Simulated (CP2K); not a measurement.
# N 1s spectrum of nitric acid

Nitric acid (NHO₃) as a free molecule: its N 1s excitations, computed by linear-response time-dependent DFT in CP2K (PBE with 45 % exact exchange, aug-cc-pVTZ basis) at a relaxed geometry; the core level is corrected by the GW2X method. Each line is drawn as a Gaussian of 0.6 eV full width. The dashed line marks the ionisation threshold.

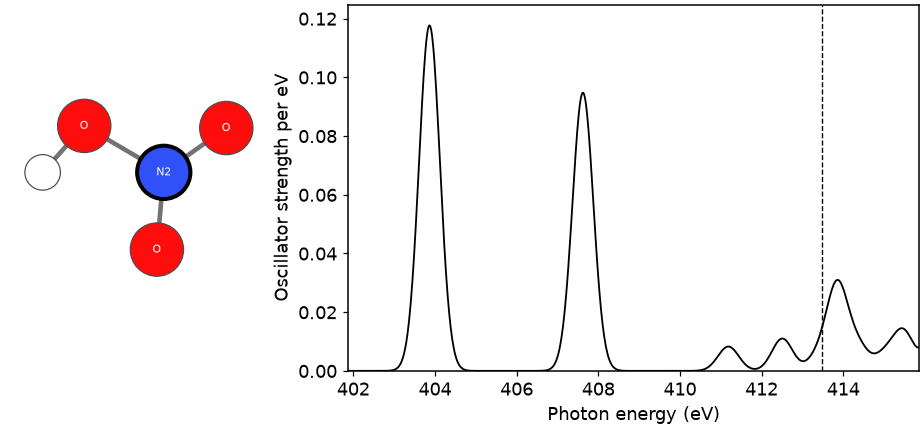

The first maximum lies at 403.9 eV, 9.6 eV below the threshold at 413.5 eV. Vibrations are left out, and the scale can be off by about 1 eV. Past the threshold the finite basis replaces the continuum by separate lines, which shouldn't be read one by one.

Run time: 27 s on 2 threads of Arm Neoverse V1, shared host (CP2K, core-level spectrum, PBEh(45%), all-electron, HNO3, 5 atoms, basis aug-cc-pVTZ).
